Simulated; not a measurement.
CHBNa (doublet)

Input

```
crystal:
  periodic: [false, false, false]
  atoms:
    - symbol: C
      position_ang: [-0.946875, 0.354757, 0.670110]
    - symbol: B
      position_ang: [-1.733688, 0.399626, -0.399780]
    - symbol: Na
      position_ang: [0.521121, -0.677018, -0.848236]
    - symbol: H
      position_ang: [-0.442208, 0.396135, 1.616147]
basis:
  gaussian: {orbitals: def2-TZVPD}
output: {forces: true, orbitals: {seedname: orbitals}}
hamiltonian: {xc: {name: PBE0}}
magnetization: {spin_polarized: true, initial_magnetization: 1}
```

Command:

```sh
dft run input.yaml --threads 2 --pin off --max-ram 4350MiB --events-out events.jsonl --progress --plain --runs-dir runs
```

Geometry: PBE0-D4/def2-TZVP.

Level of theory: isolated molecule in a Gaussian basis; Kohn-Sham density functional theory, functional PBE0.

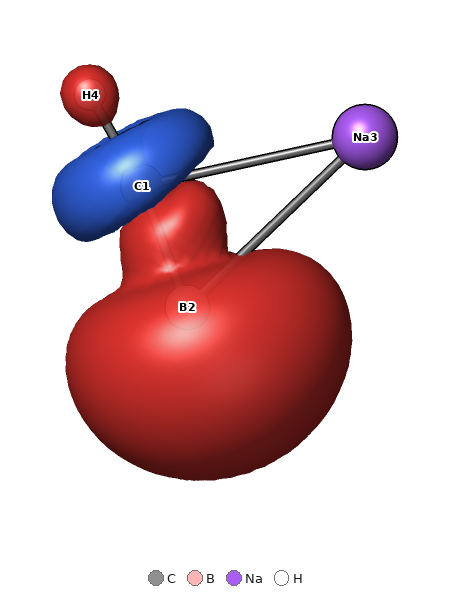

Figure 1. Isosurfaces of the spin density at +0.02 (red) and −0.02 e/Å³ (blue), seen across its widest extent.

**Which atoms carry the spin?**

The unpaired spin (1 electron) lies mostly on B2 (about 1.0), in electrons by Hirshfeld's partition.

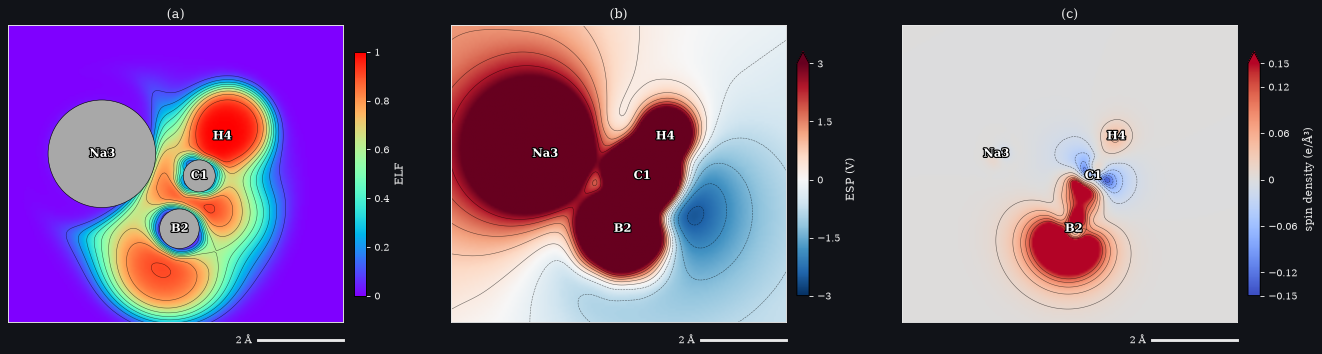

Figure 2. (a) electron localisation function; (b) molecular electrostatic potential; (c) spin density on the molecular plane. Grey discs cover the atomic cores in the ELF map.

**Interpret the plot.**

The plane passes through C, B, Na and H nuclei.
C–B (1.33 Å): the ELF peaks at about 0.85 between the atoms (a covalent bond).
C–Na (2.35 Å): the ELF peaks at about 0.80 in the valence shell of C, 0.8 Å from its nucleus, and is about 0.35 at the midpoint.
Na–B (2.54 Å): the ELF peaks at about 0.70 in the valence shell of B, 1.0 Å from its nucleus, and is about 0.45 at the midpoint.
C–H (1.07 Å): the ELF climbs to about 1 towards the hydrogen, as it does in any bond to H; an ordinary covalent bond to hydrogen.

In this plane, outside the dense part of the molecule, the potential is most negative (−2.5 V) near C1.

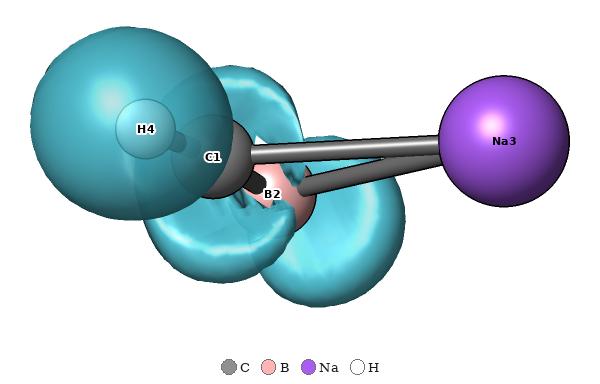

Figure 3. Isosurface of the ELF at 0.85 (cyan), seen from one side. Only the valence region is drawn (cores and ρ < 0.01 e/Å³ removed).

**What do the ELF domains correspond to?**

The surface consists of one region between bonded B–C atoms (shared pairs), one region around a hydrogen nucleus and one lobe on B, pointing away from the bonds (non-bonding electrons).

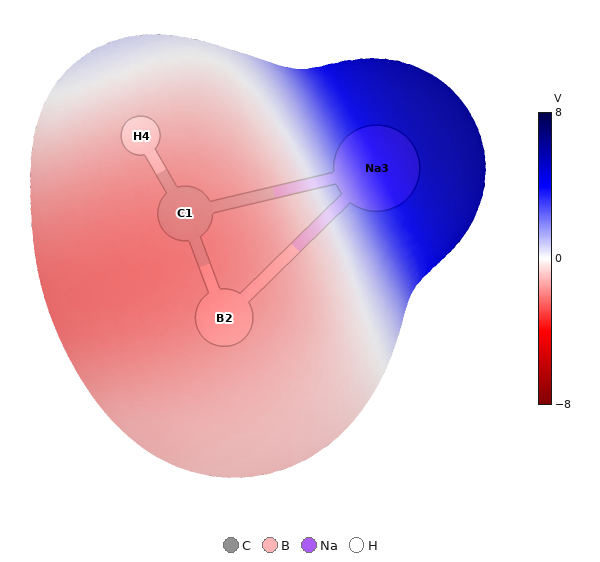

Figure 4. The molecular electrostatic potential painted on the density surface at 0.002 e/bohr³, seen across its widest extent; the colour scale runs from red (negative) to blue (positive).

**Describe the electrostatic potential map.**

The most negative region (about −2.3 V, or −53 kcal/mol for a unit charge) lies over C1, the most positive (about +6.0 V, or +138 kcal/mol for a unit charge) over Na3.

**How polar is the molecule by this calculation?**

Its dipole moment is 7.54 D.

Run time: the run behind this (4 atoms in its input) took 4.5 s on 2 threads of Intel Xeon at 2.7 GHz. The host was shared, so the time is rough. The program was a development build.
